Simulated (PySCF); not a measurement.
## Electronic structure of C$_{3}$H$_{7}$ClO$_{3}$Si in real space

Input

```
{"job": {"kind": "uv", "xc": "B3LYP", "basis": "def2-SVPD", "nstates": 8, "ntriplets": 3}, "charge": 0, "multiplicity": 1}
O      2.762561     0.327170     0.956289
Si     1.542112     0.494054    -0.070406
O      0.962414    -0.961792    -0.539533
C     -0.380176    -1.134798    -0.863599
C     -1.324886    -0.441686     0.115033
Cl    -1.167154    -1.214361     1.715584
C     -1.020308     1.047872     0.253451
O      0.298398     1.302348     0.619231
H      2.650097    -0.131601     1.787110
H      2.090078     1.228998    -1.192864
H     -0.576492    -0.734968    -1.868517
H     -0.576599    -2.212397    -0.871924
H     -2.359913    -0.582322    -0.203785
H     -1.662817     1.489430     1.022925
H     -1.241730     1.532044    -0.708251
```

Command:

```sh
OMP_NUM_THREADS=1 python probes_run.py task.json out
```

Geometry: GFN2-xTB.

Method: B3LYP/def2-SVPD, SCF density, gas phase (PySCF 2.14.0).

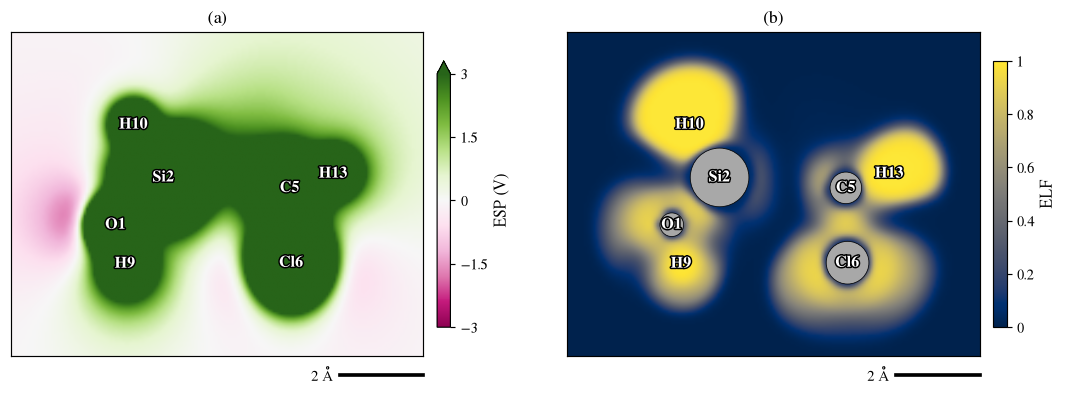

Figure 1. (a) electrostatic potential; (b) ELF on the plane of atoms Cl6, C5 and H13. Grey discs cover the atomic cores in the ELF map.

What does the map show?

- The section cuts through O, Si, C, Cl and H sites.
- Si–O (1.60 Å): the ELF peaks at about 0.90 between the atoms: a polar covalent bond.
- C–Cl (1.78 Å): the ELF peaks at about 0.90 between the atoms, as expected for a shared electron pair.
- O–H (0.96 Å): the ELF climbs to about 1 towards the hydrogen, as it does in any bond to H: an ordinary covalent bond to hydrogen.
- C–H (1.09 Å): the ELF climbs to about 1 towards the hydrogen (a covalent bond by its length).
- Si–H (1.45 Å): the ELF climbs to about 1 towards the hydrogen.
- The ELF also peaks beside Cl6 and O1, away from the bonds: lone-pair regions.
- In this plane, outside the dense part of the molecule, the potential is most negative (−1.6 V) near O1.

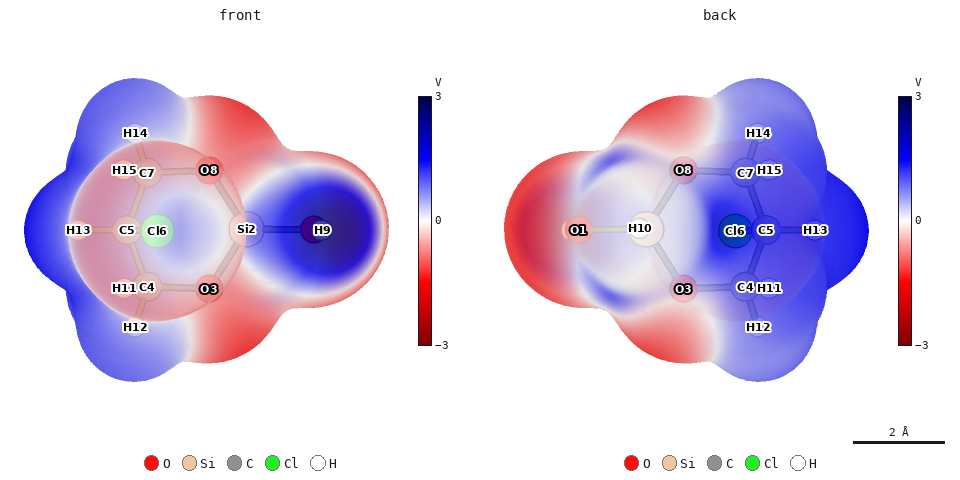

Figure 2. The molecular electrostatic potential painted on the density surface at 0.002 e/bohr³, seen from the front and from behind; red is negative and blue positive.

Which sites attract a positive test charge, and which a negative one?

A positive charge is drawn to the negative regions and a negative charge to the positive ones. The most negative region (about −1.3 V) lies over O1, the most positive (about +2.4 V) over H9. Cl6 shows a σ-hole: about +0.3 V at the tip opposite its bond, against about −0.4 V on its flanks. O1 is a likely acceptor of a hydrogen bond.

Cost: the TDDFT B3LYP/def2-SVPD run behind this (15 atoms in its input) took 1.8 min of wall time on one thread of Arm Neoverse N1, with a peak memory of 1 GiB. The host was shared, so the time is rough.
